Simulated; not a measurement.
Bh³⁺ (Z = 107, 104 electrons) in the configuration [Rn] 5f14 6d3.75 7p0.25 (6d: 3.75 up, 0 down, 7p: 0.25 up, 0 down). Level of theory: scalar-relativistic Kohn-Sham, r2SCAN, spin-polarised, spherical densities, finite nucleus. Computed with the in-house radial solver.

```
Z 107
configuration [Rn] 5f14 6d3.75 7p0.25
relativity scalar-relativistic
functional r2scan,r2scan
spin polarised
nucleus finite rms 5.9733 fm
c 137.035999084
```

Launched within a batch that task.json describes:
```bash
python run_ks.py task.json out
```

Wanted: the radial spin density.

The curve integrates to 4 unpaired electrons, held by 6d (+3.75) and 7p (+0.25). Its largest value, 2.73 electrons/bohr, lies near r = 1.6 bohr. Regions of the opposite sign hold 0.020 electrons in all, from the polarisation of filled shells.

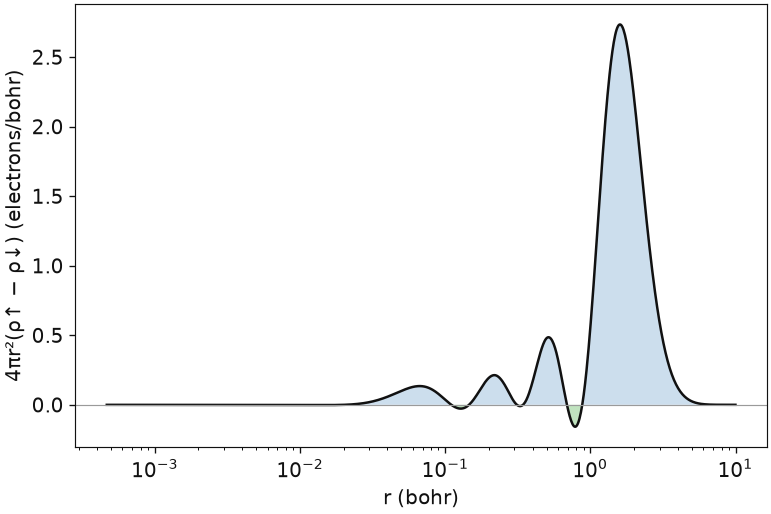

Time and hardware: the run behind this needed 0.29 s (wall time) on one thread (processor not recorded).
